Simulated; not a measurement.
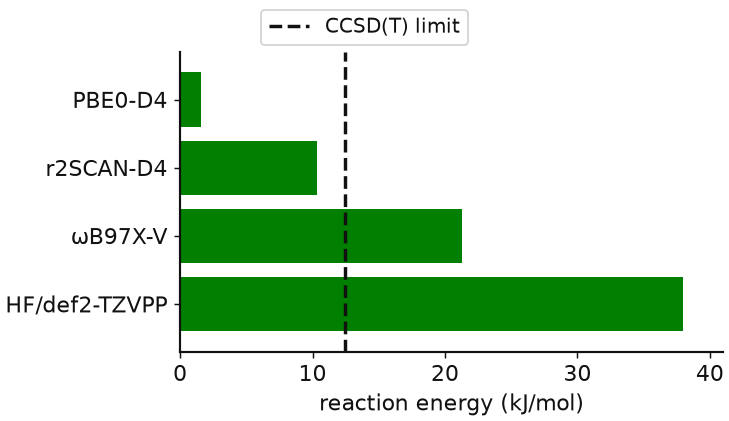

Electronic reaction energy of InNH₄O ([NH2][InH][OH]) + CH₆B₂ (BBC) → CH₈B₂InN (CB[BH][InH][NH2]) + H₂O (O) (SMILES in brackets) at several levels (functionals in def2-TZVPP unless a basis is named), isolated molecules at PBE0-D4 triple-zeta geometries, minima by their frequencies, no zero-point or thermal terms. The line is frozen-core CCSD(T) at the basis limit (MP2 extrapolated from triple and quadruple zeta, plus CCSD(T) less MP2 in a smaller set). Core potentials past Kr.

Which level comes closest to the line (CCSD(T) limit), and which misses most?

Closest r2SCAN-D4 (10.3 kJ/mol), against 12.5 kJ/mol; farthest HF/def2-TZVPP (38.0 kJ/mol).

Give the values.

| level | kJ/mol | less CCSD(T) limit |
| --- | --- | --- |
| PBE0-D4 | 1.6 | −10.9 |
| r2SCAN-D4 | 10.3 | −2.2 |
| ωB97X-V | 21.3 | 8.8 |
| HF/def2-TZVPP | 38.0 | 25.5 |
| CCSD(T) limit | 12.5 | 0.0 |

Note: outer-core shells are correlated without core-valence functions, which makes the correlated values less sure; spin-orbit coupling is left out, and with In it can shift these values; one conformer of each flexible molecule.
